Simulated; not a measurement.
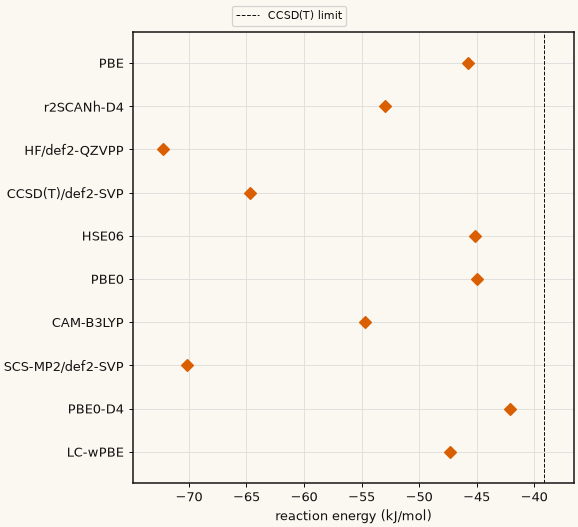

Electronic reaction energy of CH₄F₂GeO ([CH3][Ge]([OH])([F])[F]) + HF (F) → GeHOF₃ ([OH][Ge]([F])([F])[F]) + CH₄ (C) (SMILES in brackets) at several levels (functionals in def2-TZVPP unless a basis is named), isolated molecules at PBE0-D4 triple-zeta geometries, minima by their frequencies, no zero-point or thermal terms. The line is frozen-core CCSD(T) at the basis limit (MP2 extrapolated from triple and quadruple zeta, plus CCSD(T) less MP2 in a smaller set). No dispersion term is added to PBE, HSE06, PBE0, CAM-B3LYP and LC-wPBE. The distance of CCSD(T)/def2-SVP and SCS-MP2/def2-SVP to the limit includes basis error. The limit lies 9.7 kJ/mol from CCSD(T)/def2-TZVPP, so the line itself is uncertain by a part of that.

> What range do the values span, the line included?

From −72.3 kJ/mol (HF/def2-QZVPP) to −39.1 kJ/mol (CCSD(T) limit).

> Give the values.

```tsv
level	kJ/mol	less CCSD(T) limit
PBE	−45.7	−6.6
r2SCANh-D4	−53.0	−13.8
HF/def2-QZVPP	−72.3	−33.1
CCSD(T)/def2-SVP	−64.7	−25.5
HSE06	−45.2	−6.0
PBE0	−45.0	−5.9
CAM-B3LYP	−54.7	−15.6
SCS-MP2/def2-SVP	−70.2	−31.1
PBE0-D4	−42.1	−2.9
LC-wPBE	−47.3	−8.1
CCSD(T) limit	−39.1	0.0
```

Note: no scalar relativity up to krypton; outer-core shells are correlated without core-valence functions, which makes the correlated values less sure.
